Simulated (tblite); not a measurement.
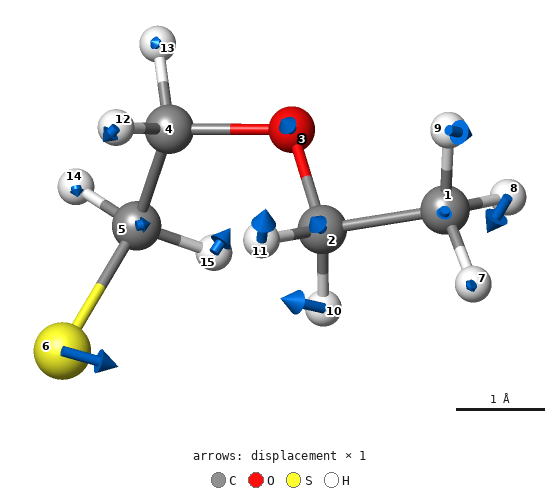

A relaxation of C4H9OS (charge −1). The starting structure is drawn; blue arrows show the displacements, at their true length. The two geometries are superimposed by the best rigid fit.

A ball-and-stick model, seen at a tilt.

Level of theory: GFN2-xTB geometry optimisation, gas phase in tblite. 

What happened in the run?

The largest move after the best rigid fit is that of S6, 0.69 Å. By element the largest moves are S 0.69 Å, H 0.61 Å, C 0.27 Å, O 0.25 Å. Near-neighbour distances that change, for instance: C5–S6 1.857 → 1.810 Å, O3–C4 1.440 → 1.414 Å, C2–O3 1.438 → 1.418 Å, C2–H11 1.085 → 1.105 Å. Bond angles that change, for instance: C5–C4–H12 114.9° → 109.2°, C1–C2–H10 108.0° → 111.2°, H10–C2–H11 110.7° → 107.7°. Groups turn about C2–O3 by about 30°. After 95 geometry steps the energy has fallen by 3.72 kcal/mol.

Cost: the GFN2-xTB geometry optimisation behind this (15 atoms in its input) took 0.5 s of wall time on one thread of Arm Neoverse V1, with a peak memory of 0.18 GiB. The host was shared, so the time is rough.
